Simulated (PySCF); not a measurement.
BAs: single-point calculation

The run: single-point calculation of BAs. Method and program: RHF/sbkjc, polarizability (PySCF 2.14.0).

Some settings of this run were made unusual or wrong on purpose.

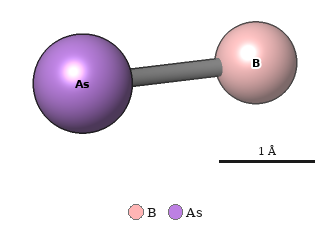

*The structure (ball-and-stick view, seen at a tilt).*

**Input file**
```python
from pyscf import gto, scf
from pyscf.prop.polarizability import rhf as pol

mol = gto.M(
    atom='B 0 0 0; As 0 0 1.99',
    basis='sbkjc',
    ecp={'B': 'sbkjc', 'As': 'sbkjc'},
    charge=0,
    spin=0,
    symmetry=True,
    verbose=4,
)
mf = scf.RHF(mol)
mf.conv_tol = 1e-16
mf.kernel()
print('polarizability (a.u.)')
print(pol.Polarizability(mf).polarizability().round(4))
mf.dip_moment()
print('orbital energies (hartree):', mf.mo_energy[..., max(0, mol.nelec[1]-3):mol.nelec[0]+3].round(4))
```

Run on 1 CPU thread, shared host.

Launch command:
```bash
OMP_NUM_THREADS=1 python input.py
```

**Log**
```
PySCF version 2.14.0

[INPUT] verbose = 4
[INPUT] num. atoms = 2
[INPUT] num. electrons = 8
[INPUT] charge = 0
[INPUT] spin (= nelec alpha-beta = 2S) = 0
[INPUT] symmetry True subgroup None
[INPUT] Mole.unit = angstrom
[INPUT] Symbol           X                Y                Z      unit          X                Y                Z       unit  Magmom
[INPUT]  1 B      0.000000000000   0.000000000000   0.000000000000 AA    0.000000000000   0.000000000000   0.000000000000 Bohr   0.0
[INPUT]  2 As     0.000000000000   0.000000000000   1.990000000000 AA    0.000000000000   0.000000000000   3.760554987884 Bohr   0.0

nuclear repulsion = 3.98877294663317
point group symmetry = Coov
symmetry origin: [0.         0.         3.26574512]
symmetry axis x: [1. 0. 0.]
symmetry axis y: [0. 1. 0.]
symmetry axis z: [0. 0. 1.]
num. orbitals of irrep A1 = 8
num. orbitals of irrep E1x = 4
num. orbitals of irrep E1y = 4
number of shells = 8
number of NR pGTOs = 36
number of NR cGTOs = 16
basis = sbkjc
ecp = {'B': 'sbkjc', 'As': 'sbkjc'}

******** <class 'pyscf.scf.hf_symm.SymAdaptedRHF'> ********
method = SymAdaptedRHF
initial guess = minao
damping factor = 0
level_shift factor = 0
DIIS = <class 'pyscf.scf.diis.CDIIS'>
diis_start_cycle = 1
diis_space = 8
diis_damp = 0
SCF conv_tol = 1e-16
SCF conv_tol_grad = None
SCF max_cycles = 50
direct_scf = True
direct_scf_tol = 1e-13
Freeze 0 electrons in irreps []
    8 free electrons in irreps A1 E1x E1y
Set gradient conv threshold to 1e-08
Initial guess from minao.
init E= -7.98941176749665
HOMO (E1y) = -0.105065018136193  LUMO (A1) = -0.062867831947915  gap/eV = 1.14824
cycle= 1 E= -8.40429117302246  delta_E= -0.415  |g|= 0.377  |ddm|= 2.28
HOMO (E1y) = -0.314890814651311  LUMO (A1) = -0.171267405407735  gap/eV = 3.90819
cycle= 2 E= -8.34934141442067  delta_E= 0.0549  |g|= 0.622  |ddm|= 1.26
HOMO (E1y) = -0.316131200109453  LUMO (A1) = -0.109085404145224  gap/eV = 5.63400
cycle= 3 E= -8.51608233581016  delta_E= -0.167  |g|= 0.0493  |ddm|= 0.64
HOMO (E1y) = -0.314356635719966  LUMO (A1) = -0.0861041255995817  gap/eV = 6.21107
cycle= 4 E= -8.51783332991921  delta_E= -0.00175  |g|= 0.0188  |ddm|= 0.0939
HOMO (E1y) = -0.313516593668429  LUMO (A1) = -0.0818046770085801  gap/eV = 6.30520
cycle= 5 E= -8.51845572578279  delta_E= -0.000622  |g|= 0.00742  |ddm|= 0.0773
HOMO (E1y) = -0.313080551322715  LUMO (A1) = -0.0810786676981081  gap/eV = 6.31309
cycle= 6 E= -8.51861630799113  delta_E= -0.000161  |g|= 0.00131  |ddm|= 0.0544
HOMO (E1y) = -0.312895971968145  LUMO (A1) = -0.0806781689269411  gap/eV = 6.31897
cycle= 7 E= -8.5186194790191  delta_E= -3.17e-06  |g|= 0.000157  |ddm|= 0.00819
HOMO (E1y) = -0.312917451026217  LUMO (A1) = -0.0806798927887807  gap/eV = 6.31951
cycle= 8 E= -8.51861949418056  delta_E= -1.52e-08  |g|= 2.03e-05  |ddm|= 0.000513
HOMO (E1y) = -0.31291082110776  LUMO (A1) = -0.0806732938141893  gap/eV = 6.31951
cycle= 9 E= -8.51861949453565  delta_E= -3.55e-10  |g|= 5.96e-06  |ddm|= 0.000161
HOMO (E1y) = -0.3129117588027  LUMO (A1) = -0.080672528205599  gap/eV = 6.31955
cycle= 10 E= -8.51861949458095  delta_E= -4.53e-11  |g|= 4.32e-07  |ddm|= 4.6e-05
HOMO (E1y) = -0.312911778625704  LUMO (A1) = -0.0806724879171296  gap/eV = 6.31955
cycle= 11 E= -8.51861949458114  delta_E= -1.88e-13  |g|= 2.79e-08  |ddm|= 2.61e-06
HOMO (E1y) = -0.312911772694655  LUMO (A1) = -0.0806724714486922  gap/eV = 6.31955
cycle= 12 E= -8.51861949458113  delta_E= 3.55e-15  |g|= 2.14e-09  |ddm|= 1.58e-07
HOMO (E1y) = -0.312911773126734  LUMO (A1) = -0.0806724726494317  gap/eV = 6.31955
cycle= 13 E= -8.51861949458113  delta_E= 7.11e-15  |g|= 1.29e-09  |ddm|= 6.7e-09
HOMO (E1y) = -0.31291177332101  LUMO (A1) = -0.0806724728591629  gap/eV = 6.31955
cycle= 14 E= -8.51861949458113  delta_E= -3.55e-15  |g|= 1.07e-09  |ddm|= 4.35e-09
HOMO (E1y) = -0.312911773311383  LUMO (A1) = -0.0806724728231129  gap/eV = 6.31955
cycle= 15 E= -8.51861949458113  delta_E= 3.55e-15  |g|= 8.98e-10  |ddm|= 1.41e-09
HOMO (E1y) = -0.31291177319857  LUMO (A1) = -0.0806724730030913  gap/eV = 6.31955
cycle= 16 E= -8.51861949458113  delta_E= -7.11e-15  |g|= 2.24e-09  |ddm|= 8.55e-09
HOMO (E1y) = -0.312911773204331  LUMO (A1) = -0.080672472939698  gap/eV = 6.31955
cycle= 17 E= -8.51861949458113  delta_E=    0  |g|= 1.81e-09  |ddm|= 1.83e-09
```

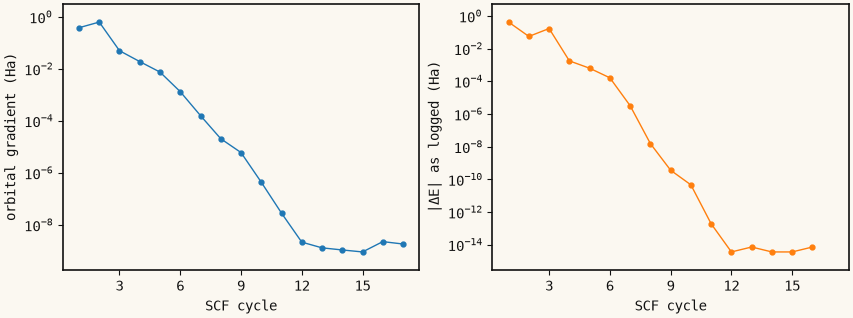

*Convergence of the self-consistent field: orbital gradient and size of the energy change against the SCF cycle.*

The residual comes down, with one marked jump up, by a factor of about 2.5, at step 16.

```
HOMO (E1y) = -0.312911773427689  LUMO (A1) = -0.0806724726368003  gap/eV = 6.31955
Extra cycle  E= -8.51861949458113  delta_E= 3.55e-15  |g|= 1.66e-09  |ddm|= 4.31e-09
converged SCF energy = -8.51861949458113
polarizability (a.u.)
Isotropic polarizability -0.972526315059
Polarizability anisotropy 115.683618941
[[-39.5337  -0.      -0.    ]
 [ -0.     -39.5337  -0.    ]
 [ -0.      -0.      76.1499]]
Dipole moment(X, Y, Z, Debye):  0.00000,  0.00000, -1.31770
orbital energies (hartree): [-0.502  -0.3129 -0.3129 -0.0807  0.0349  0.0349]
```

**Outcome**

```json
{"quantity": "outcome", "value": "converged"}
{"quantity": "SCF energy", "value": "−8.518619 hartree"}
{"quantity": "dipole moment", "value": "1.32 D"}
```

**What went wrong**

Some settings of this run were drawn to be unusual or wrong. It converged; results that depend on the unusual settings are not reference values.

The PySCF run behind this (2 atoms in its input) needed 0.37 s of wall time on one thread of AMD EPYC 9R45. The machine was shared with other jobs, which can slow a run.
